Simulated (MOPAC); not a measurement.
# [NO2]− (nitrite) at PM7

What is the adiabatic ionisation energy of [NO2]− (nitrite) at PM7? 

The results are computed with MOPAC 23.2.5.

5 further runs of the same task are left out: 5 set aside as unsound or not needed.

### 1 The system as given

[NO2]−: 3 atoms, total charge -1, spin state singlet. As SMILES, `O=N[O-]`. All atoms were displaced at random from a relaxed shape. The run starts from this shape.

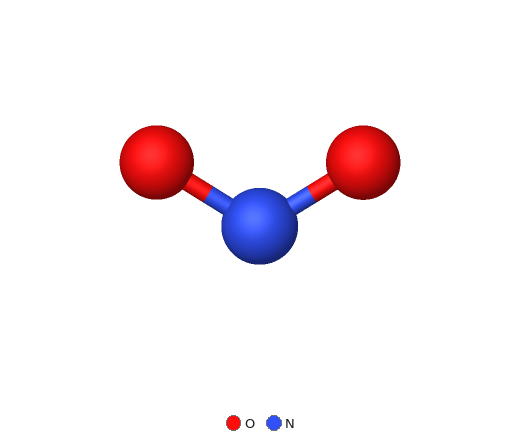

The structure, seen from a chosen angle (oxygen red, nitrogen blue).

### 2 A structure relaxation at PM7

job.mop

```
PM7 DISP GNORM=0.05 CYCLES=300 CHARGE=-1 GRADIENTS PRECISE AUX(PRECISION=6) THREADS=1
NO2 optimise
O=N[O-]
O      0.322417     1.026565     0.299873
N      0.343366    -0.247495     0.150831
O     -0.660933    -0.759940    -0.451216
```

Run with:

```bash
$ mopac job.mop
```

job.out:

```text
MOPAC v23.2.5
PM7 CALCULATION RESULTS

 *  PM7        - The PM7 Hamiltonian to be used
 *
 *
 *
 *                 CHARGE ON SYSTEM = -1
 *
 *
 *
 *  PRECISE    - TIGHTER CRITERIA TO BE USED
 *  THREADS=1  - MULTI-THREADING NOT USED
 *  CYCLES=    - DO A MAXIMUM OF 300 STEPS
 *  GNORM      - EXIT WHEN GRADIENT NORM DROPS BELOW 0.050
 *  AUX        - OUTPUT AUXILIARY INFORMATION
 *  GRADIENTS  - ALL GRADIENTS TO BE PRINTED
 *  DISP       - PRINT DISPERSION AND HYDROGEN BOND ENERGIES
PM7 DISP GNORM=0.05 CYCLES=300 CHARGE=-1 GRADIENTS PRECISE AUX(PRECISION=6) THREADS=1
 NO2 optimise
 O=N[O-]
   ATOM   CHEMICAL          X               Y               Z
  NUMBER   SYMBOL      (ANGSTROMS)     (ANGSTROMS)     (ANGSTROMS)

     1       O          0.32241700  *   1.02656500  *   0.29987300  *
     2       N          0.34336600  *  -0.24749500  *   0.15083100  *
     3       O         -0.66093300  *  -0.75994000  *  -0.45121600  *

          CARTESIAN COORDINATES

    NO.       ATOM           X           Y           Z

     1         O          0.3224      1.0266      0.2999
     2         N          0.3434     -0.2475      0.1508
     3         O         -0.6609     -0.7599     -0.4512

           Empirical Formula: N O2  =     3 atoms

      MOLECULAR POINT GROUP   :   C2v

      RHF CALCULATION, NO. OF DOUBLY OCCUPIED LEVELS = 9

          Geometry optimization using EF

          DIAGONAL MATRIX USED AS START HESSIAN

 CYCLE:     1 TIME:   0.008 TIME LEFT:  2.00D  GRAD.:   130.952 HEAT: -50.98020
 CYCLE:     2 TIME:   0.000 TIME LEFT:  2.00D  GRAD.:     7.256 HEAT: -54.35766
 CYCLE:     3 TIME:   0.000 TIME LEFT:  2.00D  GRAD.:     3.219 HEAT: -54.36512
 CYCLE:     4 TIME:   0.000 TIME LEFT:  2.00D  GRAD.:     0.132 HEAT: -54.36745
 CYCLE:     5 TIME:   0.000 TIME LEFT:  2.00D  GRAD.:     0.015 HEAT: -54.36746

     GRADIENT =  0.01493 IS LESS THAN CUTOFF =  0.05000

 -------------------------------------------------------------------------------
 PM7 DISP GNORM=0.05 CYCLES=300 CHARGE=-1 GRADIENTS PRECISE AUX(PRECISION=6) THREADS=1
 NO2 optimise
 O=N[O-]

     GEOMETRY OPTIMISED USING EIGENVECTOR FOLLOWING (EF).
     SCF FIELD WAS ACHIEVED

                              PM7 CALCULATION

          FINAL HEAT OF FORMATION =        -54.36746 KCAL/MOL =    -227.47346 KJ/MOL

          TOTAL ENERGY            =     -17894.18446 KCAL/MOL = ELECTRONIC ENERGY + CORE-CORE REPULSION
          ENERGY OF ATOMS         =      17839.83069 KCAL/MOL
                              SUM =        -54.35377 KCAL/MOL
          DISPERSION ENERGY       =         -0.01369 KCAL/MOL
                              SUM =        -54.36746 KCAL/MOL = FINAL HEAT OF FORMATION

          TOTAL ENERGY            =       -775.96528 EV
          ELECTRONIC ENERGY       =      -1545.71845 EV
          CORE-CORE REPULSION     =        769.75317 EV
          COSMO AREA              =         64.47 SQUARE ANGSTROMS
          COSMO VOLUME            =         45.43 CUBIC ANGSTROMS

          GRADIENT NORM           =          0.01493          =       0.00862 PER ATOM
          IONIZATION POTENTIAL    =          2.858336 EV
          HOMO LUMO ENERGIES (EV) =         -2.858  7.187
          NO. OF FILLED LEVELS    =          9
          MOLECULAR WEIGHT        =         46.0055         POINT GROUP:  C2v

          MOLECULAR DIMENSIONS (Angstroms)

            Atom       Atom       Distance
            O     3    O     1     2.12011
            N     2    O     3     0.63698
            O     1    N     2     0.00000

          SCF CALCULATIONS        =         10

          WALL-CLOCK TIME         =      0.016 SECONDS
          COMPUTATION TIME        =      0.013 SECONDS

       FINAL  POINT  AND  DERIVATIVES

   PARAMETER     ATOM    TYPE            VALUE        GRADIENT
      1          1  O    CARTESIAN X     0.320227      0.004934  KCAL/ANGSTROM
      2          1  O    CARTESIAN Y     0.996593      0.002166  KCAL/ANGSTROM
      3          1  O    CARTESIAN Z     0.294931      0.002914  KCAL/ANGSTROM
      4          2  N    CARTESIAN X     0.323170      0.000516  KCAL/ANGSTROM
      5          2  N    CARTESIAN Y    -0.230637      0.007130  KCAL/ANGSTROM
      6          2  N    CARTESIAN Z     0.142141      0.001173  KCAL/ANGSTROM
      7          3  O    CARTESIAN X    -0.639846     -0.005450  KCAL/ANGSTROM
      8          3  O    CARTESIAN Y    -0.745741     -0.009296  KCAL/ANGSTROM
      9          3  O    CARTESIAN Z    -0.438142     -0.004087  KCAL/ANGSTROM

   ATOM   CHEMICAL          X               Y               Z
  NUMBER   SYMBOL      (ANGSTROMS)     (ANGSTROMS)     (ANGSTROMS)

     1       O          0.32022694  *   0.99659280  *   0.29493068  *
     2       N          0.32316972  *  -0.23063694  *   0.14214063  *
     3       O         -0.63984618  *  -0.74574114  *  -0.43814248  *

                             CARTESIAN COORDINATES

   1    O        0.320226942     0.996592797     0.294930677
   2    N        0.323169719    -0.230636938     0.142140627
   3    O       -0.639846176    -0.745741139    -0.438142480

           Empirical Formula: N O2  =     3 atoms

      MOLECULAR POINT GROUP   :   C2v

                  EIGENVALUES
 -27.58250 -21.95155 -16.26158 -10.18571  -9.19406  -8.76511  -4.45078  -4.30440
  -2.85834   7.18716  10.31272  11.90251

              NET ATOMIC CHARGES AND DIPOLE CONTRIBUTIONS

  ATOM NO.   TYPE          CHARGE      No. of ELECS.   s-Pop       p-Pop
    1          O          -0.605758        6.6058     1.93462     4.67113
    2          N           0.211522        4.7885     1.81138     2.97709
    3          O          -0.605765        6.6058     1.93463     4.67114
 DIPOLE           X         Y         Z       TOTAL
 POINT-CHG.     1.197    -0.882     0.530     1.579
 HYBRID        -0.792     0.584    -0.350     1.044
 SUM            0.405    -0.299     0.179     0.535

          ATOMIC ORBITAL ELECTRON POPULATIONS

     Atom    s        px        py        pz
    1  O   1.93462   1.84739   1.18797   1.63578
    2  N   1.81138   1.07164   1.00616   0.89929
    3  O   1.93463   1.43852   1.73500   1.49762

 *                    *
 * JOB ENDED NORMALLY *
 *                    *

 TOTAL JOB TIME:             0.02 SECONDS

 == MOPAC DONE ==
```

It took 0.04 s on 1 thread of Arm Neoverse V1, shared host.

The path in brief:

```
step  energy from the first frame kept (eV)  largest force (eV/Å)
   0                                 0.0000                3.3460
   1                                -0.1465                0.2382
   2                                -0.1468                0.1064
   3                                -0.1469                0.0041
   4                                -0.1469                0.0005
```

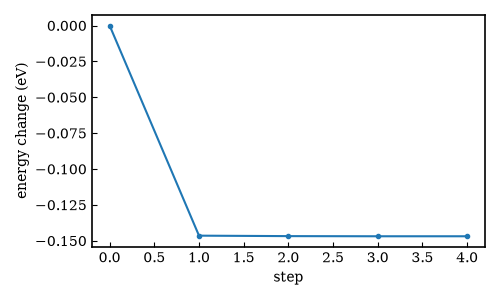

Energy along the run.

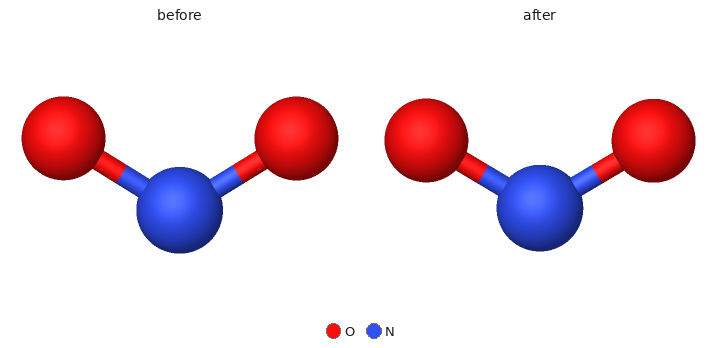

Before and after, at one scale.

After the run. Bond lengths: O1–N2 1.237 Å, N2–O3 1.237 Å. Angles: O1–N2–O3 118.0°.

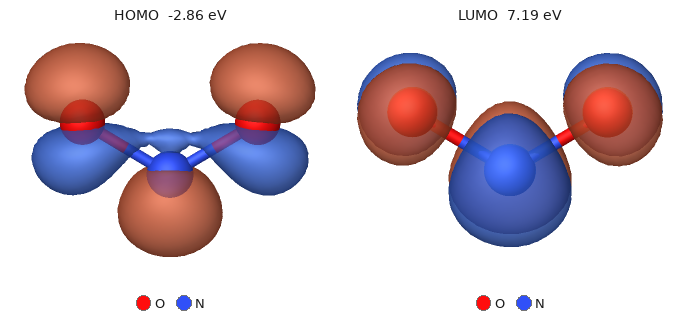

Frontier orbitals of this run, surfaces at ±0.2 Å^-3/2.

### 3 Doublet neutral NO2: a structure relaxation at PM7

mol.mop

```
pm7 uhf cycles=300 doublet disp gnorm=0.05 aux(precision=9) threads=1
optimise of NO2

O      0.320227 +1     0.996593 +1     0.294931 +1
N      0.323170 +1    -0.230637 +1     0.142141 +1
O     -0.639846 +1    -0.745741 +1    -0.438142 +1
```

Run with:

```bash
$ mopac mol.mop
```

mol.out:

```text
MOPAC v23.2.5
PM7 CALCULATION RESULTS

 *  PM7        - The PM7 Hamiltonian to be used
 *  DOUBLET    - SPIN STATE DEFINED AS A DOUBLET
 *  UHF        - UNRESTRICTED HARTREE-FOCK CALCULATION
 *  THREADS=1  - MULTI-THREADING NOT USED
 *  CYCLES=    - DO A MAXIMUM OF 300 STEPS
 *  GNORM      - EXIT WHEN GRADIENT NORM DROPS BELOW 0.050
 *  AUX        - OUTPUT AUXILIARY INFORMATION
 *  DISP       - PRINT DISPERSION AND HYDROGEN BOND ENERGIES
pm7 uhf cycles=300 doublet disp gnorm=0.05 aux(precision=9) threads=1
 optimise of NO2

   ATOM   CHEMICAL          X               Y               Z
  NUMBER   SYMBOL      (ANGSTROMS)     (ANGSTROMS)     (ANGSTROMS)

     1       O          0.32022700  *   0.99659300  *   0.29493100  *
     2       N          0.32317000  *  -0.23063700  *   0.14214100  *
     3       O         -0.63984600  *  -0.74574100  *  -0.43814200  *

          CARTESIAN COORDINATES

    NO.       ATOM           X           Y           Z

     1         O          0.3202      0.9966      0.2949
     2         N          0.3232     -0.2306      0.1421
     3         O         -0.6398     -0.7457     -0.4381

           Empirical Formula: N O2  =     3 atoms

      MOLECULAR POINT GROUP   :   C2v

 DOUBLET STATE CALCULATION

          UHF CALCULATION, NO. OF ALPHA ELECTRONS =    9
                           NO. OF BETA  ELECTRONS =    8

          Geometry optimization using EF

          DIAGONAL MATRIX USED AS START HESSIAN

 CYCLE:     1 TIME:   0.000 TIME LEFT:  2.00D  GRAD.:   181.795 HEAT:  8.134230
 CYCLE:     2 TIME:   0.000 TIME LEFT:  2.00D  GRAD.:   122.734 HEAT: 0.5009177
 CYCLE:     3 TIME:   0.008 TIME LEFT:  2.00D  GRAD.:   167.211 HEAT: -2.367787
 CYCLE:     4 TIME:   0.000 TIME LEFT:  2.00D  GRAD.:   132.713 HEAT: -2.582506
 CYCLE:     5 TIME:   0.000 TIME LEFT:  2.00D  GRAD.:    32.113 HEAT: -5.119683
 CYCLE:     6 TIME:   0.000 TIME LEFT:  2.00D  GRAD.:    30.832 HEAT: -5.356174
 CYCLE:     7 TIME:   0.000 TIME LEFT:  2.00D  GRAD.:     2.853 HEAT: -5.467284
 CYCLE:     8 TIME:   0.000 TIME LEFT:  2.00D  GRAD.:     0.126 HEAT: -5.468774
 CYCLE:     9 TIME:   0.000 TIME LEFT:  2.00D  GRAD.:     0.023 HEAT: -5.468782

     GRADIENT =  0.02323 IS LESS THAN CUTOFF =  0.05000

 -------------------------------------------------------------------------------
 pm7 uhf cycles=300 doublet disp gnorm=0.05 aux(precision=9) threads=1
 optimise of NO2

     GEOMETRY OPTIMISED USING EIGENVECTOR FOLLOWING (EF).
     SCF FIELD WAS ACHIEVED

                              PM7 CALCULATION

          FINAL HEAT OF FORMATION =         -5.46878 KCAL/MOL =     -22.88138 KJ/MOL

          TOTAL ENERGY            =     -17845.28464 KCAL/MOL = ELECTRONIC ENERGY + CORE-CORE REPULSION
          ENERGY OF ATOMS         =      17839.83069 KCAL/MOL
                              SUM =         -5.45395 KCAL/MOL
          DISPERSION ENERGY       =         -0.01483 KCAL/MOL
                              SUM =         -5.46878 KCAL/MOL = FINAL HEAT OF FORMATION

          TOTAL ENERGY            =       -773.84478 EV
          ELECTRONIC ENERGY       =      -1555.65682 EV
          CORE-CORE REPULSION     =        781.81204 EV
          COSMO AREA              =         63.56 SQUARE ANGSTROMS
          COSMO VOLUME            =         44.24 CUBIC ANGSTROMS

          GRADIENT NORM           =          0.02323          =       0.01341 PER ATOM
          IONIZATION POTENTIAL    =         10.565374 EV
          ALPHA SOMO LUMO (EV)    =        -10.565 -0.500
          BETA  SOMO LUMO (EV)    =        -11.972 -1.088
          NO. OF ALPHA ELECTRONS  =          9
          NO. OF BETA  ELECTRONS  =          8
          MOLECULAR WEIGHT        =         46.0055         POINT GROUP:  C2v

          MOLECULAR DIMENSIONS (Angstroms)

            Atom       Atom       Distance
            O     3    O     1     2.20866
            N     2    O     3     0.40389
            O     3    O     1     0.00000

          SCF CALCULATIONS        =         12

          WALL-CLOCK TIME         =      0.023 SECONDS
          COMPUTATION TIME        =      0.017 SECONDS

   ATOM   CHEMICAL          X               Y               Z
  NUMBER   SYMBOL      (ANGSTROMS)     (ANGSTROMS)     (ANGSTROMS)

     1       O          0.39532256  *   0.99218792  *   0.33457470  *
     2       N          0.20293896  *  -0.14155887  *   0.08898727  *
     3       O         -0.60244671  *  -0.82468238  *  -0.42805212  *

                             CARTESIAN COORDINATES

   1    O        0.395322563     0.992187920     0.334574704
   2    N        0.202938961    -0.141558875     0.088987271
   3    O       -0.602446706    -0.824682375    -0.428052115

           Empirical Formula: N O2  =     3 atoms

      MOLECULAR POINT GROUP   :   C2v

          ALPHA EIGENVALUES
 -37.87287 -33.82117 -25.75311 -19.09509 -18.28391 -18.13197 -12.85732 -12.50487
 -10.56537  -0.49995   1.41969   4.04283

           BETA EIGENVALUES
 -37.03019 -32.73866 -24.18981 -18.04283 -17.85196 -17.09200 -12.26035 -11.97174
  -1.08772   0.05771   1.81588   5.50154

              NET ATOMIC CHARGES AND DIPOLE CONTRIBUTIONS

  ATOM NO.   TYPE          CHARGE      No. of ELECS.   s-Pop       p-Pop
    1          O          -0.196238        6.1962     1.93031     4.26593
    2          N           0.392446        4.6076     1.64281     2.96474
    3          O          -0.196207        6.1962     1.93030     4.26591
 DIPOLE           X         Y         Z       TOTAL
 POINT-CHG.     0.578    -0.425     0.256     0.761
 HYBRID        -0.442     0.325    -0.196     0.582
 SUM            0.136    -0.100     0.060     0.179

          ATOMIC ORBITAL ELECTRON POPULATIONS

     Atom    s        px        py        pz
    1  O   1.93031   1.64436   1.06769   1.55389
    2  N   1.64281   1.02653   1.00482   0.93340
    3  O   1.93030   1.33978   1.47535   1.45078

                    (SZ)    =    0.500000
                    (S**2)  =    0.762631

          ATOMIC ORBITAL SPIN POPULATIONS

    Atom   Total    s     px     py     pz
         Atomic
    1  O  0.3141  0.001  0.076  0.242 -0.005
    2  N  0.3718  0.137  0.136  0.059  0.039
    3  O  0.3141  0.001  0.278 -0.028  0.063

 *                    *
 * JOB ENDED NORMALLY *
 *                    *

 TOTAL JOB TIME:             0.03 SECONDS

 == MOPAC DONE ==
```

Run time: 0.04 s. Hardware: 1 thread of Arm Neoverse V1, shared host.

Step by step:

```
step  energy from the first frame kept (eV)  largest force (eV/Å)
   0                                 0.0000                6.1365
   1                                -0.3310                4.2492
   2                                -0.4554                5.7805
   3                                -0.4647                4.2132
   4                                -0.5747                0.9765
   5                                -0.5850                1.0247
   6                                -0.5898                0.0801
   7                                -0.5899                0.0043
   8                                -0.5899                0.0008
```

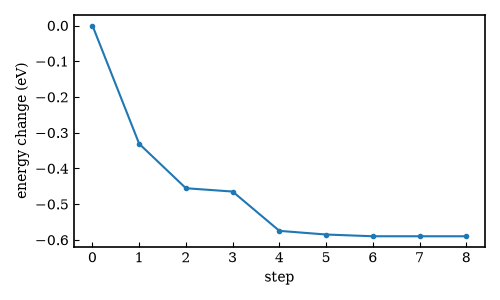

Energy along the run.

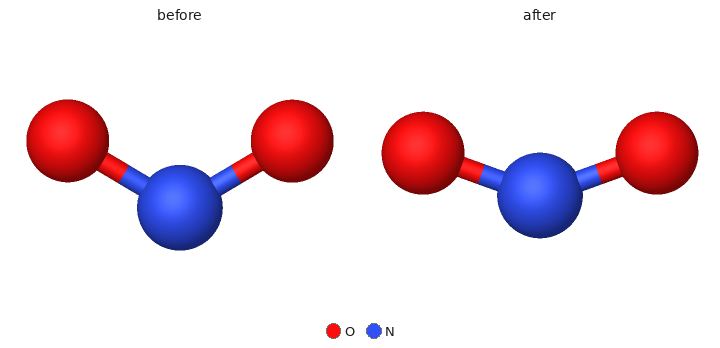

Before and after, at one scale.

After the run. Bond lengths: O1–N2 1.176 Å, N2–O3 1.176 Å. Angles: O1–N2–O3 139.8°.

### 4 Summary of results

At PM7:

| quantity | value |
| --- | --- |
| run 1, PM7: total energy at the end | -28.51620 Eh |
| run 1, PM7: HOMO energy | -2.86 eV |
| run 1, PM7: LUMO energy | 7.19 eV |
| run 1, PM7: HOMO–LUMO gap | 10.04 eV |
| run 1, PM7: dispersion energy | -0.06 kJ/mol |
| run 1, PM7: heat of formation | -54.4 kcal/mol |
| doublet neutral NO2: total energy at the end | -28.43827 Eh |
| doublet neutral NO2: dipole moment | 0.18 D |
| doublet neutral NO2: HOMO energy (over α and β) | -10.56 eV |
| doublet neutral NO2: LUMO energy (over α and β) | -1.09 eV |
| doublet neutral NO2: dispersion energy | -0.06 kJ/mol |
| doublet neutral NO2: heat of formation | -5.5 kcal/mol |
| doublet neutral NO2: ⟨S²⟩ | 0.763 |
| adiabatic ionisation energy (to the doublet neutral, no zero-point term) | 2.120 eV |

In words: The adiabatic ionisation energy (to the doublet neutral, no zero-point term) is 2.12 eV (49 kcal/mol). The optimisation (run 1, PM7) took 4 steps and changed the energy by -0.147 eV. The optimisation (doublet neutral NO2) took 8 steps and changed the energy by -0.590 eV.
